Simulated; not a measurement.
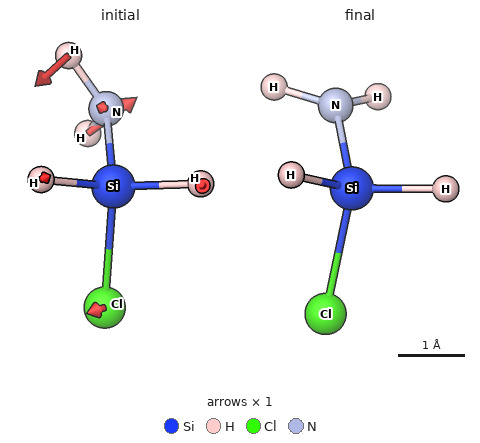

The structure of SiNH$_{4}$Cl before (left) and after (right) a relaxation, at one scale. The red arrows give the displacements, at their true length.

Style: ball-and-stick. Shown from a free direction.

It is one of the separated products of a reaction.

All numbers below come from RKS PBE0-D4/def2-TZVP. (force threshold 0.005 eV/Å; at most 200 steps)

Question: Describe what moved and what it gained.

Answer: The largest move after the best rigid fit is that of an H atom, 0.98 Å. By element the largest moves are H 0.98 Å, Cl 0.35 Å, N 0.21 Å, Si 0.05 Å. Near-neighbour distances that change, for instance: N–Si 1.741 → 1.701 Å, Cl–Si 2.061 → 2.072 Å, H–N 1.013 → 1.007 Å. Bond angles that change, for instance: Cl–Si–N 105.7° → 115.3°, Si–N–H 114.6° → 120.4°, H–Si–N 113.2° → 108.4°. Among other motions, groups turn about N–Si by about 75°. After 11 accepted moves (12 points after the start) the energy has fallen by 3.87 kcal/mol. Largest force component: 0.84 eV/Å at the start, 0.0022 eV/Å at the end. The line search rejected the trial step at point 5 of the run, counted from 0. Cost: 9.5 s on 8 threads of Arm Neoverse V1 (shared host).
